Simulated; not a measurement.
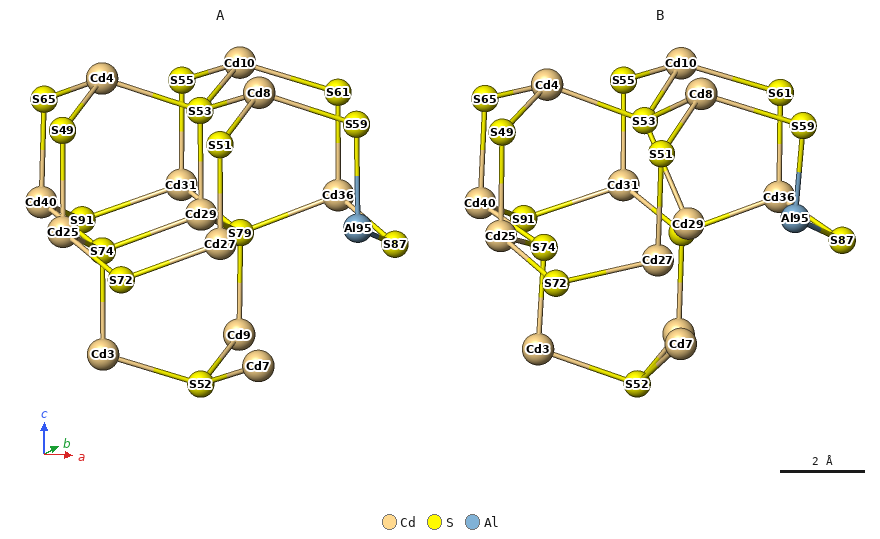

Two geometries of a defect cell of composition Cd$_{47}$S$_{47}$Al (cell charge −1), drawn at one scale. One is the start of a relaxation, the other its converged end. A ball-and-stick model of the atoms within 5.0 Å of the atom that moves most (axes of the cell of the calculation (origin shifted)), seen from a free direction.

Theory: DFT, PBEsol, PAW, plane waves. (plane-wave cutoff 420 eV; k-point mesh 1 × 1 × 1; mesh shifted by (0.25, 0.25, 0.25); no spin polarisation; atoms relaxed in a fixed cell; force threshold 0.03 eV/Å; at most 80 steps)

> Which one is relaxed?

Structure B is the relaxed one. The energy falls by 1.892 eV per cell of the calculation in 12 geometry steps. The largest force component goes from 0.87 to 0.0077 eV/Å. The atom that moves furthest is Cd29 (1.31 Å roughly along +a). Largest moves by element: Cd 1.31 Å, S 0.44 Å, Al 0.34 Å. The cell stays as it was. Among the contacts that change: Cd7–Cd27 4.145 → 2.863 Å, Cd29–S74 2.539 → 3.561 Å, Cd27–S51 2.425 → 2.712 Å, S59–Al95 2.535 → 2.342 Å. Bonds break: Cd29–S74 (2.54 → 3.56 Å). Bond angles that change, for instance: Cd29–S79–Cd31 109.1° → 133.8°, Cd4–S53–Cd29 110.0° → 132.2°, S53–Cd29–S79 109.9° → 90.5°.

Limits of the set-up: the cell is charged, on a uniform background, and energies carry no finite-size correction.

Timing: the PBEsol relaxation behind this (95 atoms in its input) took 40 s (wall time) on one NVIDIA GB300 GPU, with 8 threads of Arm Neoverse V2. Launch command: `dft run in.yaml --threads 8 --pin off --max-ram 118750MiB --runs-dir r --events-out ev --progress --plain --backend cuda --devices 0,`. The host was shared, so the time is rough. The program was a development build.
